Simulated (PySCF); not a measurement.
## Single-point calculation of RaO

System: RaO.
Method: UHF/crenbl, tda (PySCF 2.14.0).

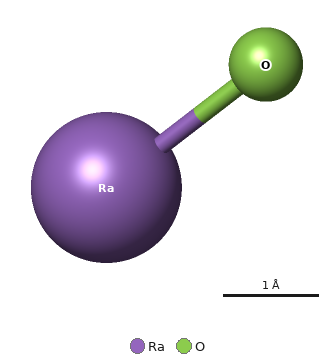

Figure 1. The input geometry (ball-and-stick view, seen at an oblique angle). Sticks mark near contacts. Bond lengths as drawn: O–Ra 2.30 Å.

### Input
```python
from pyscf import gto, scf, tdscf

mol = gto.M(
    atom='Ra 0 0 0; O 0 0 2.297',
    basis='crenbl',
    ecp={'Ra': 'crenbl', 'O': 'crenbl'},
    charge=0,
    spin=0,
    verbose=4,
)
mf = scf.UHF(mol)
mf.kernel()
td = tdscf.TDA(mf)
td.nstates = 6
td.kernel()
td.analyze(verbose=3)
mf.dip_moment()
print('orbital energies (hartree):', [e[max(0, n-3):n+3].round(4) for e, n in zip(mf.mo_energy, mol.nelec)])
```

Launched with:
```bash
OMP_NUM_THREADS=1 python input.py
```

### What the program printed
```
PySCF version 2.14.0

[INPUT] verbose = 4
[INPUT] num. atoms = 2
[INPUT] num. electrons = 16
[INPUT] charge = 0
[INPUT] spin (= nelec alpha-beta = 2S) = 0
[INPUT] symmetry False subgroup None
[INPUT] Mole.unit = angstrom
[INPUT] Symbol           X                Y                Z      unit          X                Y                Z       unit  Magmom
[INPUT]  1 Ra     0.000000000000   0.000000000000   0.000000000000 AA    0.000000000000   0.000000000000   0.000000000000 Bohr   0.0
[INPUT]  2 O      0.000000000000   0.000000000000   2.297000000000 AA    0.000000000000   0.000000000000   4.340700908126 Bohr   0.0

nuclear repulsion = 13.8226524402264
number of shells = 22
number of NR pGTOs = 56
number of NR cGTOs = 56
basis = crenbl
ecp = {'Ra': 'crenbl', 'O': 'crenbl'}

******** <class 'pyscf.scf.uhf.UHF'> ********
method = UHF
initial guess = minao
damping factor = 0
level_shift factor = 0
DIIS = <class 'pyscf.scf.diis.CDIIS'>
diis_start_cycle = 1
diis_space = 8
diis_damp = 0
SCF conv_tol = 1e-09
SCF conv_tol_grad = None
SCF max_cycles = 50
direct_scf = True
direct_scf_tol = 1e-13
number electrons alpha = 8  beta = 8
Set gradient conv threshold to 3.16228e-05
init E= -22.0572532980021
  alpha nocc = 8  HOMO = -0.575913852223827  LUMO = -0.247342804058342
  beta  nocc = 8  HOMO = -0.571860393316701  LUMO = -0.247342804058342
  HOMO = -0.571860393317  LUMO = -0.247342804058  gap/eV = 8.83057
cycle= 1 E= -38.9912244019521  delta_E= -16.9  |g|= 0.931  |ddm|= 32.6
  alpha nocc = 8  HOMO = -0.0043848057155912  LUMO = 0.0205013678595292
  beta  nocc = 8  HOMO = -0.00442680073973471  LUMO = 0.0205013678595292
  HOMO = -0.00438480571559  LUMO = 0.0205013678595  gap/eV = 0.67719
cycle= 2 E= -31.5565580716996  delta_E= 7.43  |g|= 1.82  |ddm|=    4
  alpha nocc = 8  HOMO = -0.542827746500667  LUMO = -0.0715440380219226
  beta  nocc = 8  HOMO = -0.544294715974864  LUMO = -0.0715440380219226
  HOMO = -0.542827746501  LUMO = -0.0715440380219  gap/eV = 12.82428
cycle= 3 E= -39.0206459255051  delta_E= -7.46  |g|= 0.798  |ddm|= 3.13
  alpha nocc = 8  HOMO = -0.484706144914567  LUMO = -0.066662334945865
  beta  nocc = 8  HOMO = -0.485304368002027  LUMO = -0.066662334945865
  HOMO = -0.484706144915  LUMO = -0.0666623349459  gap/eV = 11.37555
cycle= 4 E= -39.1039567568077  delta_E= -0.0833  |g|= 0.684  |ddm|= 0.265
  alpha nocc = 8  HOMO = -0.241872696329729  LUMO = -0.0311304919040807
  beta  nocc = 8  HOMO = -0.240967622159029  LUMO = -0.0311304919040807
  HOMO = -0.240967622159  LUMO = -0.0311304919041  gap/eV = 5.70996
cycle= 5 E= -39.3687319884013  delta_E= -0.265  |g|= 0.075  |ddm|= 1.21
  alpha nocc = 8  HOMO = -0.238568474851276  LUMO = -0.0165918487119672
  beta  nocc = 8  HOMO = -0.236115328913116  LUMO = -0.0165918487119672
  HOMO = -0.236115328913  LUMO = -0.016591848712  gap/eV = 5.97354
cycle= 6 E= -39.3749387240872  delta_E= -0.00621  |g|= 0.016  |ddm|=  0.5
  alpha nocc = 8  HOMO = -0.237297271864461  LUMO = -0.0135826863678943
  beta  nocc = 8  HOMO = -0.234865508866756  LUMO = -0.0135826863678943
  HOMO = -0.234865508867  LUMO = -0.0135826863679  gap/eV = 6.02141
cycle= 7 E= -39.3751102592479  delta_E= -0.000172  |g|= 0.0175  |ddm|= 0.104
  alpha nocc = 8  HOMO = -0.240430947013755  LUMO = -0.0140863533371827
  beta  nocc = 8  HOMO = -0.238049374586637  LUMO = -0.0140863533371827
  HOMO = -0.238049374587  LUMO = -0.0140863533372  gap/eV = 6.09434
cycle= 8 E= -39.3752529593692  delta_E= -0.000143  |g|= 0.00566  |ddm|= 0.02
  alpha nocc = 8  HOMO = -0.243143106950453  LUMO = -0.0140619252094283
  beta  nocc = 8  HOMO = -0.240846774234533  LUMO = -0.0140619252094283
  HOMO = -0.240846774235  LUMO = -0.0140619252094  gap/eV = 6.17113
cycle= 9 E= -39.3752802027503  delta_E= -2.72e-05  |g|= 0.000969  |ddm|= 0.0405
  alpha nocc = 8  HOMO = -0.242850372828752  LUMO = -0.0140458840145892
  beta  nocc = 8  HOMO = -0.240632127983603  LUMO = -0.0140458840145892
  HOMO = -0.240632127984  LUMO = -0.0140458840146  gap/eV = 6.16573
cycle= 10 E= -39.3752818278873  delta_E= -1.63e-06  |g|= 0.000525  |ddm|= 0.0198
  alpha nocc = 8  HOMO = -0.242633136920684  LUMO = -0.0140237473716009
  beta  nocc = 8  HOMO = -0.240497786419434  LUMO = -0.0140237473716009
  HOMO = -0.240497786419  LUMO = -0.0140237473716  gap/eV = 6.16267
cycle= 11 E= -39.3752822508923  delta_E= -4.23e-07  |g|= 0.000144  |ddm|= 0.0116
  alpha nocc = 8  HOMO = -0.242653835130284  LUMO = -0.0140248784905139
  beta  nocc = 8  HOMO = -0.240569238909519  LUMO = -0.0140248784905139
  HOMO = -0.24056923891  LUMO = -0.0140248784905  gap/eV = 6.16459
cycle= 12 E= -39.37528228014  delta_E= -2.92e-08  |g|= 5.59e-05  |ddm|= 0.00104
  alpha nocc = 8  HOMO = -0.242630315754482  LUMO = -0.0140227810548148
  beta  nocc = 8  HOMO = -0.240611447798987  LUMO = -0.0140227810548148
  HOMO = -0.240611447799  LUMO = -0.0140227810548  gap/eV = 6.16579
cycle= 13 E= -39.3752822964884  delta_E= -1.63e-08  |g|= 5.2e-05  |ddm|= 0.000627
  alpha nocc = 8  HOMO = -0.242580054278821  LUMO = -0.014020070116276
  beta  nocc = 8  HOMO = -0.240668200426362  LUMO = -0.014020070116276
  HOMO = -0.240668200426  LUMO = -0.0140200701163  gap/eV = 6.16741
cycle= 14 E= -39.3752823194558  delta_E= -2.3e-08  |g|= 4.88e-05  |ddm|= 0.000533
  alpha nocc = 8  HOMO = -0.242475132123982  LUMO = -0.0140179592893788
  beta  nocc = 8  HOMO = -0.240772190536979  LUMO = -0.0140179592893788
  HOMO = -0.240772190537  LUMO = -0.0140179592894  gap/eV = 6.17030
cycle= 15 E= -39.3752823603078  delta_E= -4.09e-08  |g|= 4.43e-05  |ddm|= 0.00116
  alpha nocc = 8  HOMO = -0.242307106183247  LUMO = -0.0140143526353385
  beta  nocc = 8  HOMO = -0.240940632732409  LUMO = -0.0140143526353385
  HOMO = -0.240940632732  LUMO = -0.0140143526353  gap/eV = 6.17498
cycle= 16 E= -39.3752824172532  delta_E= -5.69e-08  |g|= 3.75e-05  |ddm|= 0.0023
  alpha nocc = 8  HOMO = -0.242044586273014  LUMO = -0.0140092503100355
  beta  nocc = 8  HOMO = -0.24119364872454  LUMO = -0.0140092503100355
  HOMO = -0.241193648725  LUMO = -0.01400925031  gap/eV = 6.18200
cycle= 17 E= -39.3752824835527  delta_E= -6.63e-08  |g|= 2.7e-05  |ddm|= 0.00429
  alpha nocc = 8  HOMO = -0.241805284323692  LUMO = -0.014002163685509
  beta  nocc = 8  HOMO = -0.24142142898526  LUMO = -0.014002163685509
  HOMO = -0.241421428985  LUMO = -0.0140021636855  gap/eV = 6.18839
cycle= 18 E= -39.3752825192451  delta_E= -3.57e-08  |g|= 1.72e-05  |ddm|= 0.00439
  alpha nocc = 8  HOMO = -0.241685743943699  LUMO = -0.0139984020302339
  beta  nocc = 8  HOMO = -0.24154062256185  LUMO = -0.0139984020302339
  HOMO = -0.241540622562  LUMO = -0.0139984020302  gap/eV = 6.19174
cycle= 19 E= -39.3752825285163  delta_E= -9.27e-09  |g|= 9.65e-06  |ddm|= 0.00266
  alpha nocc = 8  HOMO = -0.24162758149933  LUMO = -0.0139962021298012
  beta  nocc = 8  HOMO = -0.241604662223272  LUMO = -0.0139962021298012
  HOMO = -0.241604662223  LUMO = -0.0139962021298  gap/eV = 6.19354
cycle= 20 E= -39.3752825304575  delta_E= -1.94e-09  |g|= 3.44e-06  |ddm|= 0.00153
  alpha nocc = 8  HOMO = -0.241617537060331  LUMO = -0.0139957446120906
  beta  nocc = 8  HOMO = -0.241618052737553  LUMO = -0.0139957446120906
  HOMO = -0.24161753706  LUMO = -0.0139957446121  gap/eV = 6.19390
cycle= 21 E= -39.3752825305456  delta_E= -8.81e-11  |g|= 9.39e-07  |ddm|= 0.000358
  alpha nocc = 8  HOMO = -0.241617186723676  LUMO = -0.0139957572104052
  beta  nocc = 8  HOMO = -0.241617647047735  LUMO = -0.0139957572104052
  HOMO = -0.241617186724  LUMO = -0.0139957572104  gap/eV = 6.19389
```

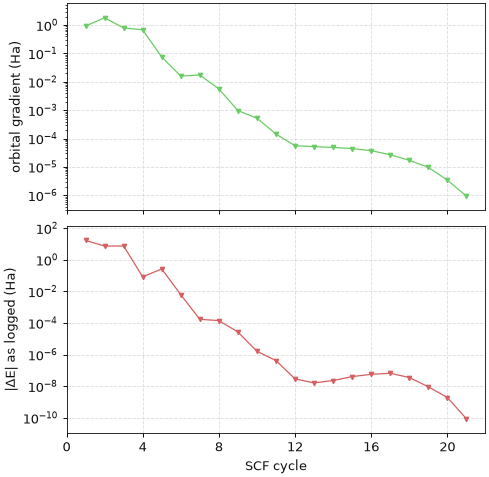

Figure 2. Convergence of the self-consistent field: orbital gradient and size of the energy change against the SCF cycle. The residual falls almost steadily, with no more than small rises.

```
Extra cycle  E= -39.3752825305484  delta_E= -2.79e-12  |g|= 7.68e-07  |ddm|= 1.7e-05
converged SCF energy = -39.3752825305484  <S^2> = 8.8817842e-12  2S+1 = 1

******** <class 'pyscf.tdscf.uhf.TDA'> for <class 'pyscf.scf.uhf.UHF'> ********
nstates = 6
deg_eia_thresh = 1.000e-03
wfnsym = None
conv_tol = 1e-05
eigh lindep = 1e-12
eigh level_shift = 0
eigh max_cycle = 100

Excitation energies (eV)
[2.06913048 2.18159313 2.18159313 2.3199374  2.3199374  2.32370308]

** Excitation energies and oscillator strengths **
Excited State   1:      2.06913 eV    599.21 nm  f=0.0000
Excited State   2:      2.18159 eV    568.32 nm  f=0.0000
Excited State   3:      2.18159 eV    568.32 nm  f=0.0000
Excited State   4:      2.31994 eV    534.43 nm  f=0.0074
Excited State   5:      2.31994 eV    534.43 nm  f=0.0074
Excited State   6:      2.32370 eV    533.56 nm  f=0.0375
Dipole moment(X, Y, Z, Debye): -0.00000, -0.00000, -12.51795
orbital energies (hartree): [array([-0.2432, -0.2416, -0.2416, -0.014 ,  0.0152,  0.0152]), array([-0.2432, -0.2416, -0.2416, -0.014 ,  0.0152,  0.0152])]
```

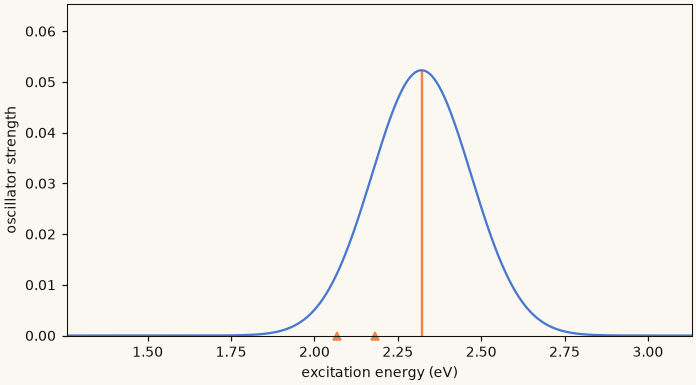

Figure 3. Computed excitations as sticks (degenerate states added up, dark ones marked on the axis), with a Gaussian envelope of 0.35 eV full width at half maximum, scaled to the tallest. Of the 6 states the lowest lies at 2.07 eV (f = 0.000); the strongest line is at 2.32 eV, or 534 nm (f = 0.052, summed over 3 states that lie within 0.004 eV).

### Summary

```json
{"quantity": "outcome", "value": "converged"}
{"quantity": "SCF energy", "value": "−39.375283 hartree"}
{"quantity": "dipole moment", "value": "12.52 D"}
{"quantity": "hardware", "value": "1 CPU thread, shared host"}
{"quantity": "wall time", "value": "3.9 s"}
```

Hardware: one thread of Intel Xeon Platinum 8488C. The machine was shared with other jobs.
